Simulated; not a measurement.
# Al(100) / 1 layer Rh(100) / Al(100): resistance against film thickness

Wanted: interface resistance and thickness dependence for Al(100) / 1 layer Rh(100) / Al(100).

Program: an electronic-structure code. Level of theory: plane-wave DFT, PBE, PAW files; ballistic transport by layer matching (Landauer), zero bias; PAW set soft_1, in the first sound run; inputs show where later runs differ. Results are calculated unless marked as measured.

## 1. Set-up

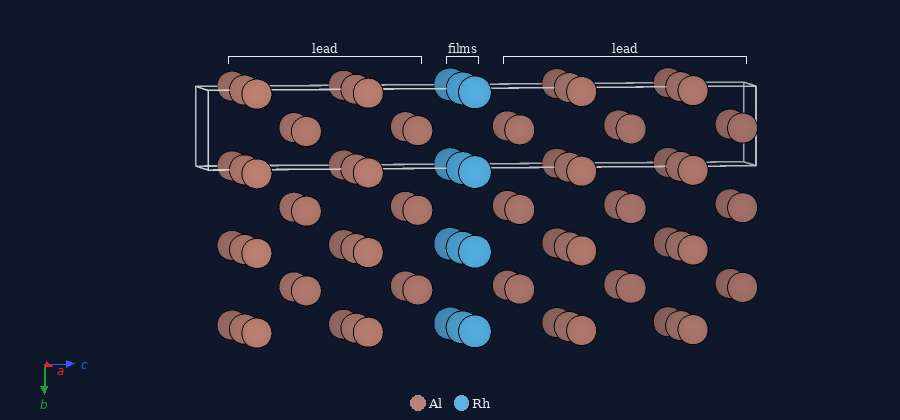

Start, viewed from the side, with the c axis across the page; aluminium pink, rhodium blue. 2×3×1 cells are drawn. Some periodic images of atoms are drawn too.

The cell holds 10 atoms: 9 Al and 1 Rh. Cell: a = 2.862 Å, b = 2.862 Å, c = 19.894 Å, α = 90.0°, β = 90.0°, γ = 90.0°. It derives from Al and Rh. Regions: lead, 9 atoms (9 Al); films, 1 atom (1 Rh). The structure is stacked along c, and the current runs across the ab planes.

## 2. With 1 layer

The film is laid into the lead at the lead's in-plane lattice, and the cell closes on the lead's own image. The mesh across the current, 26×26, is finer than the density's, because channels open and close sharply across the zone. Energies from -1 to 1 eV in steps of 0.036 eV cover the slope of the Fermi function at 300 K, so the program can form a conductance.

Contents of input.yaml:

```yaml
crystal:
  lattice:
    - [2.862347037, 0.0, 0.0]
    - [0.0, 2.862347037, 0.0]
    - [0.0, 0.0, 19.8943160072]
  atoms:
    - { symbol: Al, position: [0.0, 0.0, 0.0508684239] }
    - { symbol: Al, position: [0.5, 0.5, 0.1526052717] }
    - { symbol: Al, position: [0.0, 0.0, 0.2543421195] }
    - { symbol: Al, position: [0.5, 0.5, 0.3560789674] }
    - { symbol: Rh, position: [0.0, 0.0, 0.4491315761] }
    - { symbol: Al, position: [0.5, 0.5, 0.5421841848] }
    - { symbol: Al, position: [0.0, 0.0, 0.6439210326] }
    - { symbol: Al, position: [0.5, 0.5, 0.7456578805] }
    - { symbol: Al, position: [0.0, 0.0, 0.8473947283] }
    - { symbol: Al, position: [0.5, 0.5, 0.9491315761] }
kpoints:
  mp_grid: { grid: [13, 13, 2] }
hamiltonian:
  xc: pbe
  pseudopotentials: { kind: paw, paw: { folder: soft_1 } }
scf:
  occupations: { method: fermi_dirac, width: 0.1 }
output:
  transmission: { leads: [[0, 1]], kmesh: [26, 26], e_range: [-1.0, 1.0], de: 0.036 }
  write_potential: true
  write_density: true
  volumetric_format: npy
  elf: true
```

Command:

```sh
> dft run input.yaml --threads 4 --pin off --max-ram 8192MiB --backend cpu --events-out ev --progress --plain --runs-dir out
```

Numbers of over 12 decimals in the logs are rounded to 6 here.

Output:

```text
Engine: dft, x86_64-unknown-linux-gnu
Pseudopotentials: kind: paw
Pseudopotential: Al, paw, valence charge 3, recommended cutoff 420 eV (normal), soft_1/Al.paw
Pseudopotential: Rh, paw, valence charge 17, recommended cutoff 420 eV (normal), soft_1/Rh.paw
Functional definition: PBE
  parameter kappa = 0.804
  parameter beta = 0.066725
  exchange = pbe_x(kappa = kappa, mu = beta*pi^2/3)
  correlation = pbe_c(beta = beta)
Crystal: 10 atoms, lattice volume = 162.995 Å³
Basis set: ecut = 420 eV, 3167 PW (Γ)
Bands: 32, of which v1, the nominal top of the filled ones, is band 22 counted from 1 (21 counted from 0)
Symmetry: 16 space group operations
Space group: P4/mmm (ITA 123), of the structure as read, at distance tolerance 5.5e-5 Å
k-points: 56 of 338
Non-local potential: Al, projectors of the file, l = 0: 2, l = 1: 2, l = 2: 1
Non-local potential: Rh, projectors of the file, l = 0: 3, l = 1: 2, l = 2: 2, l = 3: 1
PAW form: soft (Blöchl's): semilocal exchange-correlation on the pseudo side does not see the compensation charge
PAW one-centre angular grid: Al, 110 points (default); XC on 64 Gauss nodes
PAW one-centre angular grid: Rh, 590 points (default); XC on 64 Gauss nodes
Initial density: superposition of atomic densities (chi_scale 0.1, normalization cell, long waves of neutral atoms (reshape's long-wave potential 5.57 eV rms, cloud 2.63 Å wide))
Initial wavefunctions: pseudopotential atomic-orbital guess
Functional: x = pbe(κ = 0.804, μ = 0.219515), c = pbe(β = 0.066725)
SCF iter   1: F=—  HF=-11251.132665 eV  |F-HF|=—  |Δ(HF+E_count)|=         —  Δρ=1.83e-1  dr2=3.72e2  ethr=3.10e-3  ⟨swp⟩=7.2  Hψ=8817  notcnv=0
preconditioner: auto → Kerker (q_TF=auto, 2.193 Å⁻¹)  [metal: Δε(μ)=0.012 eV  Ē_g=6.533 eV  σ=0.100 eV  W_gap=0.03  n_scr=12 (ndim 8)  ℏωp=17.5 eV  f_vac=0.000  D(μ)=5.13/eV (n_scr^D=34)]
SCF iter   2: F=—  HF=-11242.880163 eV  |F-HF|=—  |Δ(HF+E_count)|=    8.25e0  Δρ=4.83e-2  dr2=2.34e1  ethr=3.10e-3  ⟨swp⟩=3.4  Hψ=4492  notcnv=0  defer=26
SCF iter   3: F=—  HF=-11242.226732 eV  |F-HF|=—  |Δ(HF+E_count)|=   6.53e-1  Δρ=1.28e-2  dr2=8.86e-1  ethr=3.10e-3  ⟨swp⟩=2.5  Hψ=3170  notcnv=0  defer=35
SCF iter   4: F=—  HF=-11242.163636 eV  |F-HF|=—  |Δ(HF+E_count)|=   6.31e-2  Δρ=6.11e-3  dr2=9.67e-2  ethr=2.01e-3  ⟨swp⟩=1.9  Hψ=2103  notcnv=0  defer=40
SCF iter   5: F=—  HF=-11242.155129 eV  |F-HF|=—  |Δ(HF+E_count)|=   8.51e-3  Δρ=1.25e-3  dr2=1.23e-2  ethr=2.20e-4  ⟨swp⟩=1.2  Hψ=1998  notcnv=0  defer=49
SCF iter   6: F=—  HF=-11242.154479 eV  |F-HF|=—  |Δ(HF+E_count)|=   6.50e-4  Δρ=3.52e-4  dr2=1.07e-3  ethr=2.79e-5  ⟨swp⟩=1.0  Hψ=1854  notcnv=0  defer=51
SCF iter   7: F=—  HF=-11242.154434 eV  |F-HF|=—  |Δ(HF+E_count)|=   4.51e-5  Δρ=1.33e-4  dr2=2.46e-4  ethr=2.44e-6  ⟨swp⟩=1.1  Hψ=1735  notcnv=0  defer=51
SCF iter   8: F=—  HF=-11242.154422 eV  |F-HF|=—  |Δ(HF+E_count)|=   1.16e-5  Δρ=4.55e-5  dr2=4.73e-5  ethr=5.60e-7  ⟨swp⟩=1.0  Hψ=1729  notcnv=0  defer=51
SCF iter   9: F=—  HF=-11242.154422 eV  |F-HF|=—  |Δ(HF+E_count)|=   6.87e-8  Δρ=1.65e-5  dr2=7.60e-6  ethr=1.08e-7  ⟨swp⟩=1.0  Hψ=1736  notcnv=0  defer=52
SCF iter  10: F=-11242.154422 eV  HF=-11242.154422 eV  |F-HF|=8.14e-8  |Δ(HF+E_count)|=   1.91e-7  Δρ=2.12e-6  dr2=8.38e-8  ethr=2.27e-10  ⟨swp⟩=6.7  Hψ=6235  notcnv=0
SCF 1 converged in 10 iterations: F = -11242.154422 eV  dr2 = 8.38e-8
  greatest PAW one-centre occupation: 1.000 electrons in one spin orbital (limit 2), on the Rh atom at site 4 (counted from 0), in its partial waves of l = 0
transmission: 275 of 2730 steps passed
transmission: 546 of 2730 steps passed
[...]
transmission: 2730 of 2730 steps passed
SCF converged after 10 iterations
Free energy (F): -11242.154422 eV
Harris-Foulkes:  -11242.154422 eV  (|F-HF|=8.14e-8)
Internal energy: -11242.010752 eV  (E = F + TS)
E sigma→0 (E₀):  -11242.082587 eV
Entropy (-TS):   -0.143670 eV (-14.367 meV/atom)
Fermi energy:    8.995658 eV
--- Per-component energies (eV) ---
  E_band       = -176.192436
  E_kinetic    = 738.726936
  E_local      = -8392.380993  (includes V_loc(G=0)·N_el)
  E_nonlocal   = 388.213171
  E_hartree    = 3962.250291
  E_xc         = -540.310481
  E_vxc        = -514.898318  (∫ρ·V_xc dr)
  E_paw        = -7828.059421  (= ΣΔE_a)
  E_vpaw       = -320.388371  (= ΣTr[D̂ρ^β])
  E_aug_tail   = 0.000212  (compensation charges beyond the density's cutoff)
  E_ewald      = 429.549532
  E_smearing   = -0.143670  (= −TS)
  E_closure    = -0.000000  (closes the sum)
  Σ components = -11242.154422   (vs F -11242.154422, Δ=0.00e0)
--- Band table (eV; the first three rows and the last of 56) ---
  k-point 0: bands = [... 18 lower, 8.7615, 8.9109, 11.3060, 12.5500, 14.3450, 14.6102, 14.6758, 14.6758, ... 6 higher]
  k-point 1: bands = [... 18 lower, 8.9109, 9.2522, 10.5676, 13.4714, 14.3337, 14.6558, 14.6779, 14.6912, ... 6 higher]
  k-point 2: bands = [... 18 lower, 8.8166, 8.8448, 11.4316, 12.4996, 12.6213, 12.8120, 13.2378, 13.9436, ... 6 higher]
  k-point 55: bands = [... 18 lower, 8.0490, 8.3576, 8.3921, 8.4495, 8.8009, 8.9191, 9.0102, 9.1357, ... 6 higher]
--- Transmission ---
  basis      : 69 plane waves across, 26 finite elements along
  points     : 105, standing for a mesh of 26 x 26
  filling    : by the input's occupations and mesh, since the crystals that have channels conduct as metals do. If one of these is a semiconductor, that mesh has misplaced its level
  energies   : 56 from -1.000000 to 0.980000 eV about the Fermi level, 0.036000 eV apart; the leads are filled to 0.000000 eV, and channels, transmission and decay are at 0.008000 eV
  crystal 0  : Al1, at the sites [0, 1], period 2.0240 Å, over 18.22 Å; its Hamiltonian steps by up to 33.8 meV: too much for a lead, lay more layers or, if its atoms are ordered, name the step of that order
    offset         : up to 0.0000 Å between an atom of the period and one for which it stands
    filled         : 16.4 meV under the level at which it is neutral
    channels       : 1.628698e0 a spin
    conductance    : 1.5314e15 S/m² at 300 K; may be off by some 0.0 % by where its bands' edges are placed, 5.4 % from the k-mesh, 0.1 % from the distance to neutral
    slowest decay  : 0.0268 /Å at (0.5000, 0.4615)
  junction   : crystal 0 to crystal 0, -0.70 to 17.17 Å
    transmission   : 7.586193e-1 a spin
    conductance    : 7.2285e14 S/m² at 300 K (6.9443e14 on every other point, 7.2217e14 on every other energy)
    error estimate : 0.1 % from the energy spacing and 0.0 % from band edges of the leads and from resonances (wavevectors taken as independent; lower de), 6.8 % from the k-mesh, 9.2 % from the steps of its leads' Hamiltonians or their offsets (lay more layers), 0.7 % from the distance to neutral
    resistance     : 7.3039e-4 Ω µm² beyond half of each lead's own
```

Wall time 1.9 min (4 threads of Intel Xeon Platinum 8375C at 2.90GHz (Ice Lake), shared host); peak memory 0.71 GiB.

In the SCF lines HF is the Harris–Foulkes energy and dr2 the Hartree energy of the density residual, in eV; the loop may stop once dr2 is under the threshold and the program's other checks hold. Hψ counts applications of the Hamiltonian.

This step gave:

```
free energy                                                                : -11242.1544 eV
energy at zero smearing                                                    : -11242.0826 eV
Fermi energy                                                               : 8.996 eV
cell area                                                                  : 8.193 Å²
step of the lead's potential                                               : 33.8 meV
ballistic conductance of the lead                                          : 1.53e15 S/m²
estimated errors of the lead's conductance                                 : 0, 5.4, 0.1 % (band edges, k-mesh, distance from neutral)
lead conductance per cell                                                  : 1.619 G₀
conductance of the junction                                                : 7.23e14 S/m²
junction conductance per cell                                              : 0.7644 G₀
estimated errors of the junction's conductance                             : 0.1, 0, 6.8, 9.2, 0.7 % (energy step, band edges, k-mesh, leads' steps, distance from neutral)
area resistance that the stack adds (contact term taken off, spin by spin) : 0.7304 fΩ m²
```

Per spin. The transmission, zone mean by energy, zero at the Fermi level:

```
energy (eV)  transmission, zone mean
     -1.000                    0.905
     -0.892                    0.944
     -0.856                    0.963
     -0.784                    0.949
     -0.640                    0.928
     -0.532                    0.910
     -0.424                    0.867
     -0.316                    0.833
     -0.172                    0.798
     -0.064                    0.779
      0.008                    0.759
      0.044                    0.754
      0.152                    0.747
      0.296                    0.730
      0.404                    0.727
      0.512                    0.717
      0.620                    0.685
      0.764                    0.650
      0.872                    0.675
      0.980                    0.694
```

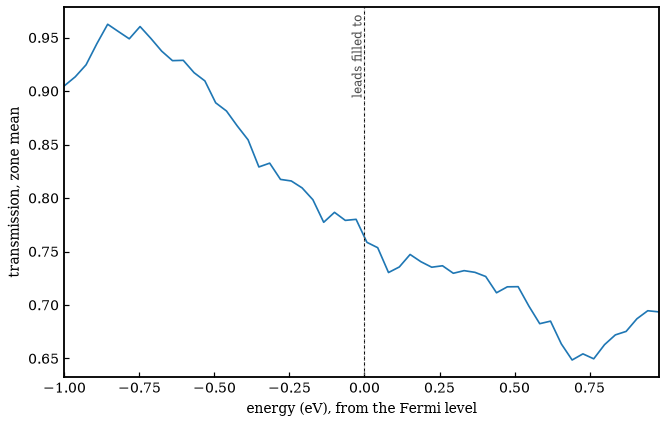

Transmission, zone mean, plotted against energy.

Per spin. Open channels, zone mean, lead against energy, zero at the Fermi level:

```csv
energy (eV),"open channels, zone mean, lead"
-1.000,1.54
-0.892,1.58
-0.784,1.55
-0.640,1.55
-0.532,1.54
-0.424,1.54
-0.316,1.55
-0.172,1.61
-0.064,1.59
0.008,1.63
0.044,1.63
0.152,1.66
0.296,1.71
0.404,1.77
0.512,1.77
0.620,1.77
0.764,1.76
0.872,1.80
0.980,1.84
```

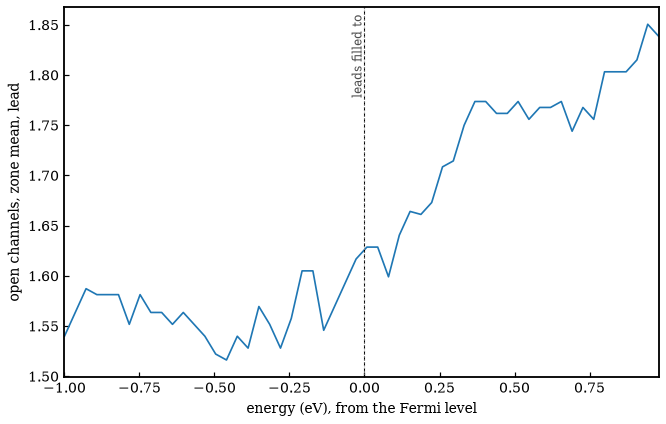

Open channels, zone mean, lead, plotted against energy.

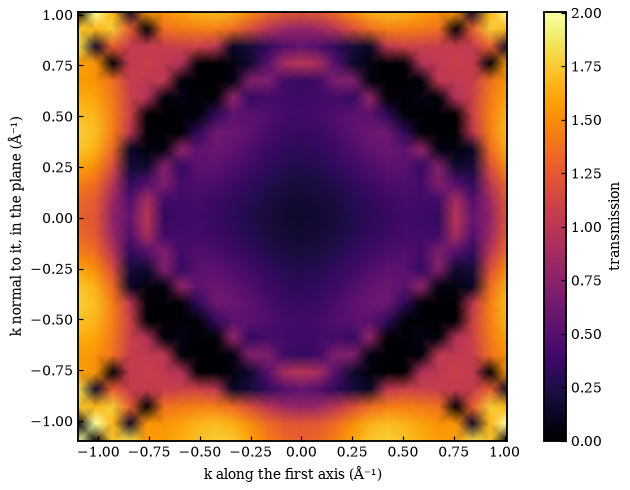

Transmission over k1 and k2. At 0.0080 eV from the Fermi level.

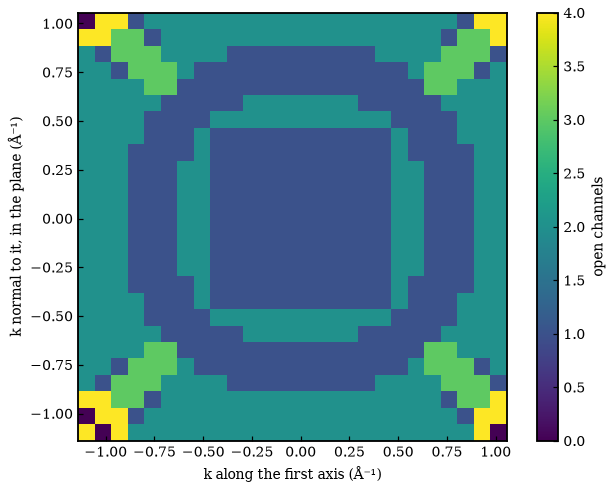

Open channels over k1 and k2. At 0.0080 eV from the Fermi level.

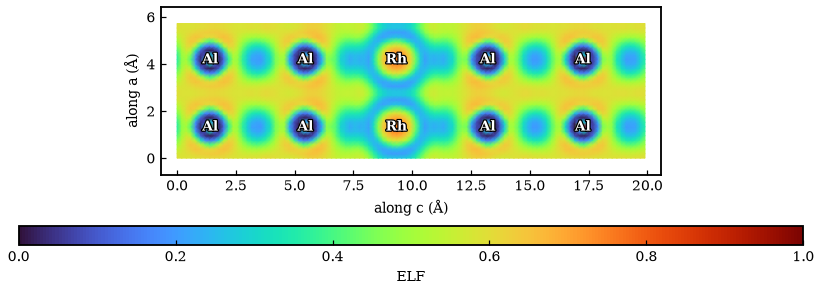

ELF in the ca plane at fractional y = 0.000, with atoms of Al and Rh within 0.2 Å of it. It is the smooth field of the valence electrons, not physical close to the nuclei. The map starts off the cell's origin, so that atoms lie inside it.

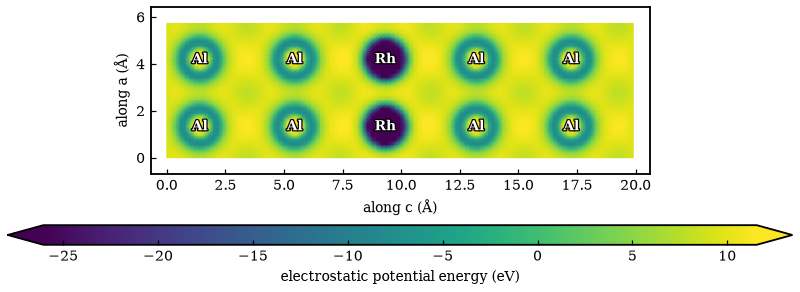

Electrostatic potential energy in the ca plane at fractional y = 0.000, with atoms of Al and Rh within 0.2 Å of it. With pseudopotentials it is smooth inside the atoms' cores, unlike the true potential. The map starts off the cell's origin, so that atoms lie inside it.

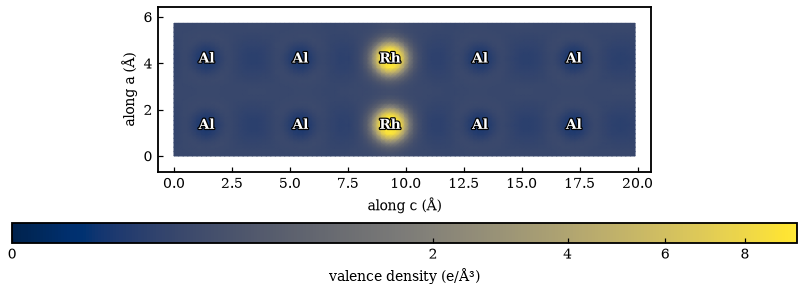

Valence density in the ca plane at fractional y = 0.000, with atoms of Al and Rh within 0.2 Å of it. It is the smooth field of the valence electrons, not physical close to the nuclei. The map starts off the cell's origin, so that atoms lie inside it. The colour scale is stretched toward low values.

The lead's potential steps by 34 meV from period to period, which the log calls too much for a lead. The program estimates the junction's conductance to 6.8 % from the k-mesh, 0.7 % from the leads' distance from neutral and 9.2 % from their steps.

By hand: 1/G − 1/G_lead = 1/0.7228 − 1/1.531 = 0.730 fΩ m² with G in 10¹⁵ S/m².

## 3. With 3 layers, film layers 3

The stack now holds 3 film layers; the k-mesh follows the cell, and the energies span -0.27 to 0.27 eV.

System of this step: Al(100) / 3 layers Rh(100) / Al(100). The cell holds 12 atoms: 9 Al and 3 Rh. Cell: a = 2.862 Å, b = 2.862 Å, c = 23.251 Å, α = 90.0°, β = 90.0°, γ = 90.0°. It derives from Al and Rh. Regions: lead, 9 atoms (9 Al); films, 3 atoms (3 Rh). The structure is stacked along c, and the current runs across the ab planes.

Contents of input.yaml:

```yaml
crystal:
  lattice:
    - [2.862347037, 0.0, 0.0]
    - [0.0, 2.862347037, 0.0]
    - [0.0, 0.0, 23.2512180215]
  atoms:
    - { symbol: Al, position: [0.0, 0.0, 0.043524279] }
    - { symbol: Al, position: [0.5, 0.5, 0.130572837] }
    - { symbol: Al, position: [0.0, 0.0, 0.2176213949] }
    - { symbol: Al, position: [0.5, 0.5, 0.3046699529] }
    - { symbol: Rh, position: [0.0, 0.0, 0.3842880616] }
    - { symbol: Rh, position: [0.5, 0.5, 0.456475721] }
    - { symbol: Rh, position: [0.0, 0.0, 0.5286633804] }
    - { symbol: Al, position: [0.5, 0.5, 0.6082814891] }
    - { symbol: Al, position: [0.0, 0.0, 0.6953300471] }
    - { symbol: Al, position: [0.5, 0.5, 0.7823786051] }
    - { symbol: Al, position: [0.0, 0.0, 0.869427163] }
    - { symbol: Al, position: [0.5, 0.5, 0.956475721] }
kpoints:
  mp_grid: { grid: [13, 13, 2] }
hamiltonian:
  xc: pbe
  pseudopotentials: { kind: paw, paw: { folder: soft_1 } }
scf:
  occupations: { method: fermi_dirac, width: 0.1 }
output:
  transmission:
    leads: [[0, 1]]
    kmesh: [26, 26]
    e_range: [-0.27, 0.27]
    de: 0.036
  write_potential: true
  write_density: true
  volumetric_format: npy
```

Output:

```text
[...]
Crystal: 12 atoms, lattice volume = 190.498 Å³
Basis set: ecut = 420 eV, 3729 PW (Γ)
Bands: 51, of which v1, the nominal top of the filled ones, is band 39 counted from 1 (38 counted from 0)
Symmetry: 16 space group operations
[...]
k-points: 56 of 338
[...]
--- Transmission ---
  basis      : 69 plane waves across, 33 finite elements along
  points     : 105, standing for a mesh of 26 x 26
[...]
filled         : 8.8 meV under the level at which it is neutral
    channels       : 1.628698e0 a spin
[...]
slowest decay  : 0.0256 /Å at (0.5000, 0.4615)
  junction   : crystal 0 to crystal 0, -0.70 to 20.53 Å
    transmission   : 4.079943e-1 a spin
[...]
resistance     : 1.9059e-3 Ω µm² beyond half of each lead's own
[key lines of the parts left out:]
SCF converged after 10 iterations
Free energy (F): -24047.681180 eV
Fermi energy:    10.962570 eV
```

The job ended after 70 s (4 threads; peak memory 0.89 GiB).

Numbers from this step:

```yaml
free_energy: -24047.6812 eV
energy_at_zero_smearing: -24047.5412 eV
fermi_energy: 10.96 eV
step_of_the_lead_s_potential: 32.6 meV
estimated_errors_of_the_lead_s_conductance: 0, 5.5, 0 % (band edges, k-mesh, distance from neutral)
lead_conductance_per_cell: 1.620 G₀
conductance_of_the_junction: 3.91e14 S/m²
junction_conductance_per_cell: 0.4133 G₀
estimated_errors_of_the_junction_s_conductance: 0.6, 0.2, 9.6, 36.5, 0.1 % (energy step, band edges, k-mesh, leads' steps, distance from neutral)
area_resistance_that_the_stack_adds_contact_term_taken_off_spin_by_spin: 1.906 fΩ m²
```

Per spin. Transmission, zone mean against energy, zero at the Fermi level:

```
energy (eV)  transmission, zone mean
     -0.270                    0.497
     -0.234                    0.486
     -0.198                    0.477
     -0.162                    0.437
     -0.126                    0.436
     -0.090                    0.418
     -0.054                    0.421
     -0.018                    0.407
      0.018                    0.408
      0.054                    0.414
      0.090                    0.457
      0.126                    0.492
      0.162                    0.487
      0.198                    0.502
      0.234                    0.529
      0.270                    0.532
```

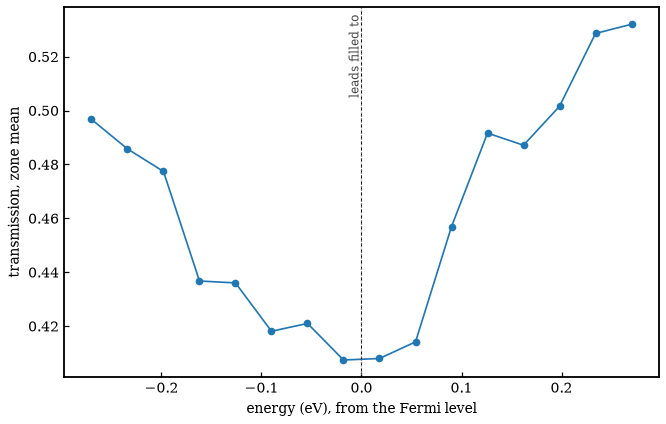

Transmission, zone mean against energy.

The conductance of the junction is 3.9e14 S/m², 46 % under the 7.2e14 S/m² of the last finished run.

[end of part 1 of 2]

[Logs are printed without paths, hosts, clocks, repeated set-up lines and the standing remarks that a program may print on its own settings, such as how far it seeks lower states.]

[Hosts, paths, dates, database ids (printed as entryN), source tags and the programs' standing remarks are cut or masked in the printed files.]
